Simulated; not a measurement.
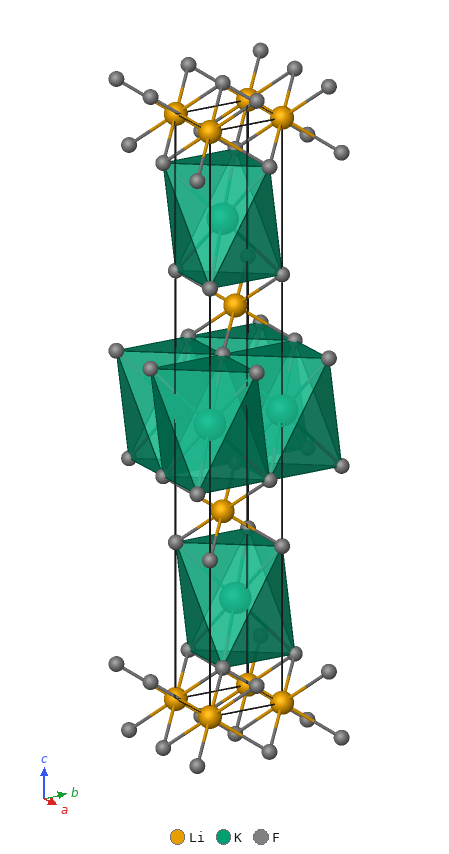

Figure: polyhedral view slightly off an axis. The edges of the conventional unit cell are marked. A few atoms beyond the faces are included.

KLiF2, α-NaFeO₂ type, space group R-3m (No. 166), a = 3.245 Å, b = 3.245 Å, c = 17.770 Å, α = 90.00°, β = 90.00°, γ = 120.00°. Starting structure: a structure type filled with these elements by a generator (whether the compound takes this form wasn't checked). The cell was then strained or its atoms displaced on purpose. It was run through an electronic-structure code as a DFT input.

This one geometry was computed with an electronic-structure code (DFT, plane waves, PAW) at three levels of theory: PBE, HSE06 and r2SCAN. It was relaxed with r2SCAN and then strained.

Which level gives the highest pressure at this volume, and what does that say about its equilibrium volume?

Answer. Highest: PBE (0.2 GPa), which points to the largest equilibrium volume. Lowest, with the smallest volume: r2SCAN (-2.4 GPa). Levels within 0.5 GPa of each other can't be told apart.

How does the band gap change with the level of theory?

Answer. PBE: a gap of 6.45 eV, direct; r2SCAN: a gap of 7.20 eV, direct; HSE06: a gap of 8.50 eV, direct.

Collect the results in a table.

Answer.
| level | cutoff (eV) | k-mesh of the run's cell | gap (eV) | pressure (GPa) |
| --- | --- | --- | --- | --- |
| PBE | 420 | 10×10×10 | 6.45 | 0.2 |
| HSE06 | 420 | 6×6×6 | 8.50 | -1.3 |
| r2SCAN | 500 | 10×10×10 | 7.20 | -2.4 |

Gaps are taken on the k-mesh, the band path or extra points of each run.

Wall-clock times with 4 atoms in the input: PBE single point, 1.5 s; r2SCAN single point, 2.8 s; HSE06 single point, 36 s. They ran on 4 threads of Intel Xeon 6975P-C (Granite Rapids). Launch command: `dft run input.yaml --threads 4 --pin off --max-ram 3686MiB --backend cpu --events-out ev --progress --plain --runs-dir out`. The times give a sense of scale, and aren't a controlled comparison. The hosts were shared with other jobs. The program was a development build.
